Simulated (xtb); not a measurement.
**CH5ClNOTa (SMILES [CH3][Ta]([NH2])(=[O])[Cl]) at GFN1-xTB**

Aim: the energy change on altering one bond length of CH5ClNOTa at GFN1-xTB, from 2 runs. 

Program for the calculation: xtb 6.7.1.

### Step 1. The molecule

CH5ClNOTa: 10 atoms, total charge 0, spin state singlet. As SMILES, `[CH3][Ta]([NH2])(=[O])[Cl]`. The shape is that of a PBE0-D4/def2-TZVP optimisation. This is one conformer, not always the lowest.

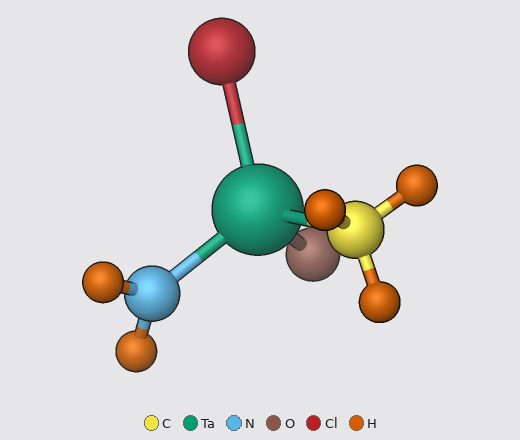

Viewed from a chosen angle; carbon yellow, tantalum teal, nitrogen blue, oxygen brown, chlorine red, hydrogen orange.

### Step 2. Energy and forces at GFN1-xTB

The input, .CHRG:

```
0
```

The input, .UHF:

```
0
```

The input, coord:

```
$coord
     -1.725130979171      2.006322226515     -1.326398766875  c
      0.264561657448     -0.136627198810      1.508190420064  ta
      2.014448048851     -2.866714531057     -0.284214809144  n
     -2.064714763766     -1.570740354789      3.232376536172  o
      2.806810212907      2.571917255616      3.847293417126  cl
     -0.420275090117      2.868226311957     -2.682088288681  h
     -2.782999663736      3.522827441527     -0.390795362573  h
     -3.081765364040      0.846975249057     -2.365370190194  h
      1.564693231190     -4.717512297516     -0.183492406701  h
      3.581597924003     -2.621428080081     -1.349831370820  h
$end
```

On the command line:

```console
xtb --grad --gfn 1 --json -- coord > coord.out
```

Standard output:

```text
* xtb version 6.7.1
[...]
          :  # basis functions                  42          :
[...]
          :  # electrons                        32          :
[...]
          :  Hamiltonian                  GFN1-xTB          :
[...]
          :  net charge                          0          :
          :  unpaired electrons                  0          :
[...]
   *** convergence criteria satisfied after 11 iterations ***
[...]
         ::                     SUMMARY                     ::
         :::::::::::::::::::::::::::::::::::::::::::::::::::::
         :: total energy             -19.005958008845 Eh    ::
         :: gradient norm              0.040278002002 Eh/a0 ::
         :: HOMO-LUMO gap              3.163204618620 eV    ::
         ::.................................................::
         :: SCC energy               -19.139594414603 Eh    ::
         :: -> electrostatic           0.106778151976 Eh    ::
         :: repulsion energy           0.137200087584 Eh    ::
         :: dispersion energy         -0.003563681825 Eh    ::
         :: halogen bond corr.         0.000000000000 Eh    ::
         :: add. restraining           0.000000000000 Eh    ::
         :: total charge              -0.000000000000 e     ::
         :::::::::::::::::::::::::::::::::::::::::::::::::::::
[...]
        16        2.0000           -0.4262124             -11.5978 (HOMO)
        17                         -0.3099668              -8.4346 (LUMO)
[...]
     #   Z sym  total        # sym  WBO       # sym  WBO       # sym  WBO
 ---------------------------------------------------------------------------
     1   6 c    3.893 --     8 h    0.953     6 h    0.949     7 h    0.944
                             2 ta   0.943
     2  73 ta   5.415 --     4 o    2.102     3 n    1.218     1 c    0.943
                             5 cl   0.940
     3   7 n    3.130 --     2 ta   1.218     9 h    0.902    10 h    0.898
     4   8 o    2.236 --     2 ta   2.102
     5  17 cl   1.041 --     2 ta   0.940
     6   1 h    1.002 --     1 c    0.949
     7   1 h    1.001 --     1 c    0.944
     8   1 h    1.001 --     1 c    0.953
     9   1 h    0.951 --     3 n    0.902
    10   1 h    0.956 --     3 n    0.898
 ---------------------------------------------------------------------------
[...]
          | TOTAL ENERGY              -19.005958008845 Eh   |
          | GRADIENT NORM               0.040278002002 Eh/α |
          | HOMO-LUMO GAP               3.163204618620 eV   |
           -------------------------------------------------
[...]
```

Standard error:

```text
normal termination of xtb
```

Wall time 0.052 s (1 thread of Intel Xeon Platinum 8259CL at 2.50GHz (Skylake/Cascade Lake), shared host).

### Step 3. The distorted shape

The input, struc.tmol:

```
$coord
     -2.600049608433      3.371328098116     -0.430220718711  c
     -0.610356971815      1.228378672790      2.404368468228  ta
      2.014448048851     -2.866714531057     -0.284214809144  n
     -2.939633393028     -0.205734483188      4.128554584337  o
      1.931891583645      3.936923127217      4.743471465290  cl
     -1.295193719379      4.233232183558     -1.785910240517  h
     -3.657918292998      4.887833313128      0.505382685592  h
     -3.956683993302      2.211981120658     -1.469192142030  h
      1.564693231190     -4.717512297516     -0.183492406701  h
      3.581597924003     -2.621428080081     -1.349831370820  h
$end
```

On the command line:

```console
xtb struc.tmol --grad --gfn1 -P 1 > struc.out
```

Standard output, cut to the lines that bear on the results:

```text
* xtb version 6.7.1
[...]
[WARNING] Please study the warnings concerning your input carefully
-1- prog_main_parseArguments: The use of '--gfn1' is discouraged, please use '--gfn 1' next time
########################################################################
[...]
          :  # basis functions                  42          :
[...]
          :  # electrons                        32          :
[...]
          :  Hamiltonian                  GFN1-xTB          :
[...]
          :  net charge                          0          :
          :  unpaired electrons                  0          :
[...]
   *** convergence criteria satisfied after 19 iterations ***
[...]
         ::                     SUMMARY                     ::
         :::::::::::::::::::::::::::::::::::::::::::::::::::::
         :: total energy             -18.911187800166 Eh    ::
         :: gradient norm              0.077389501120 Eh/a0 ::
         :: HOMO-LUMO gap              0.436900243385 eV    ::
         ::.................................................::
         :: SCC energy               -19.035964892547 Eh    ::
         :: -> electrostatic           0.116465121415 Eh    ::
         :: repulsion energy           0.128034229264 Eh    ::
         :: dispersion energy         -0.003257136884 Eh    ::
         :: halogen bond corr.         0.000000000000 Eh    ::
         :: add. restraining           0.000000000000 Eh    ::
         :: total charge              -0.000000000000 e     ::
         :::::::::::::::::::::::::::::::::::::::::::::::::::::
[...]
        16        1.9996           -0.3686341             -10.0310 (HOMO)
        17        0.0004           -0.3525783              -9.5941 (LUMO)
[...]
          | TOTAL ENERGY              -18.911187800166 Eh   |
          | GRADIENT NORM               0.077389501120 Eh/α |
          | HOMO-LUMO GAP               0.436900243385 eV   |
           -------------------------------------------------
[...]
```

Standard error:

```text
normal termination of xtb
```

It took 0.068 s on 1 thread of Intel Xeon Platinum 8259CL at 2.50GHz (Skylake/Cascade Lake), shared host.

### Step 4. Summary of results

At GFN1-xTB:

| quantity | value |
| --- | --- |
| first shape: total energy | -19.00596 Eh |
| first shape: dipole moment | 6.51 D |
| first shape: HOMO energy | -11.60 eV |
| first shape: LUMO energy | -8.43 eV |
| first shape: HOMO–LUMO gap | 3.16 eV |
| first shape: dispersion energy | -9.36 kJ/mol |
| first shape: largest force on an atom | 1.468 eV/Å |
| distorted shape: total energy | -18.91119 Eh |
| distorted shape: dipole moment | 5.15 D |
| distorted shape: HOMO energy | -10.03 eV |
| distorted shape: LUMO energy | -9.59 eV |
| distorted shape: HOMO–LUMO gap | 0.44 eV |
| distorted shape: dispersion energy | -8.55 kJ/mol |
| distorted shape: largest force on an atom | 2.894 eV/Å |
| energy change with the Ta2–N3 bond stretched from 1.961 to 2.941 Å | 2.579 eV |

With the Ta2–N3 bond stretched from 1.961 to 2.941 Å the energy rises by 2.58 eV (249 kJ/mol). The first shape isn't relaxed at this level, so the change isn't measured from a minimum. The largest force (first shape) is 1.47 eV/Å: the shape isn't a stationary point for this species at this level. Mulliken charges (first shape) run from -0.63 on O4 to +1.38 on Ta2. Mulliken charges (distorted shape) run from -0.64 on N3 to +1.36 on Ta2.
